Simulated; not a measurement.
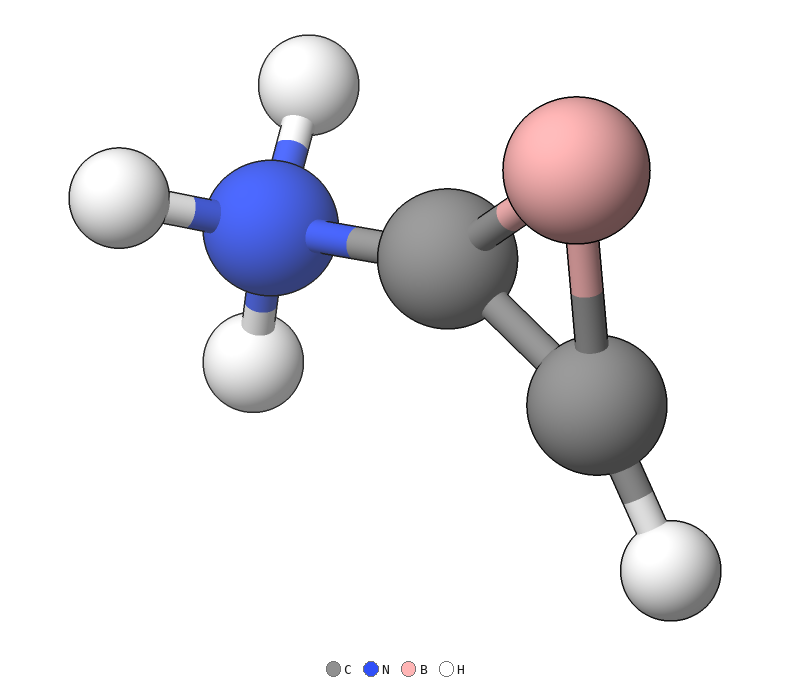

The picture shows a molecular structure as a ball-and-stick model. Every bond is drawn as one stick, whatever its order.

Computed geometry: PBE0-D4/def2-TZVP optimisation. No frequency run is at hand to confirm it as a minimum.

What is the molecular formula?

C₂H₄BN, 8 atoms: 2 carbon, 4 hydrogen, 1 boron and 1 nitrogen.

How many bonds of each kind are drawn?

3 N–H, 2 C–B, 1 C–N, 1 C–H, 1 C–C. Sticks follow a distance rule.

What is the point group of this geometry?

Cs.

More results for the same structure follow; atom numbers are the same in all pictures, views and colours differ.

### Charges

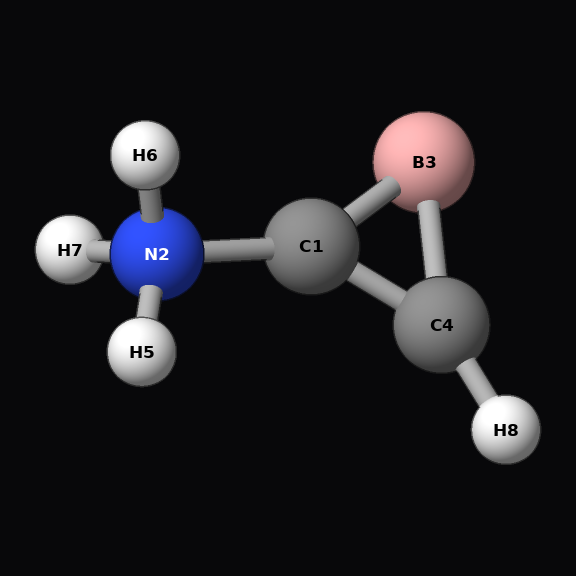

The questions are on Mulliken charges. No frequency run is at hand to confirm it as a minimum. Properties computed with RKS PBE0-D4/def2-TZVP.

Which atom carries the highest charge (most positive or least negative)?

H6, H7 (0.29 e).

And the lowest?

B3 (−0.71 e).

List the Mulliken charges.

```tsv
atom	value (e)
C1	0.00
N2	−0.21
B3	−0.71
C4	−0.09
H5	0.28
H6	0.29
H7	0.29
H8	0.15
```

### Electronic properties

No frequency run is at hand to confirm it as a minimum. Properties computed with RKS PBE0-D4/def2-TZVPP.

What does the calculation give?

- HOMO energy (Kohn–Sham orbital): −3.58 eV
- LUMO energy (Kohn–Sham orbital): −1.03 eV
- HOMO–LUMO gap: 2.55 eV
- dispersion correction: −10.6 kJ/mol

### Dipole moment

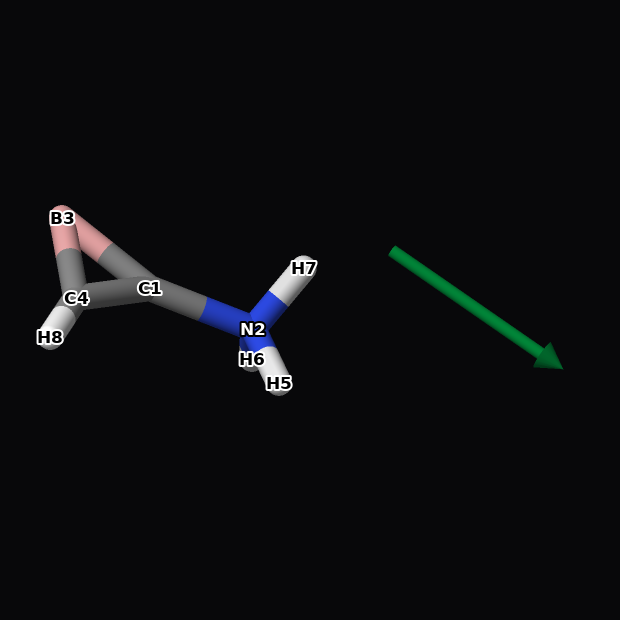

The arrow beside the molecule shows the direction of the dipole moment, from the negative to the positive end (its length means nothing). No frequency run is at hand to confirm it as a minimum. Method: RKS PBE0-D4/def2-TZVP.

How large is the dipole moment?

10.59 D; it points from the side of B3 to the side of H5 (the outermost atoms at the two ends).

Mulliken values depend strongly on the basis set and can even reverse the polarity of a bond.

Wall time of the runs with 8 atoms in the input: PBE0-D4/def2-TZVPP, 5.5 s; PBE0-D4/def2-TZVP, 52 s. They ran on 2 threads of Intel Xeon at 2.5 GHz. Launch command: `dft run in.yaml --threads 2 --pin off --events-out ev --progress --plain --max-ram 4352MiB`. The times give a sense of scale, and aren't a controlled comparison. The hosts were shared, so the times are rough. The program was a development build.
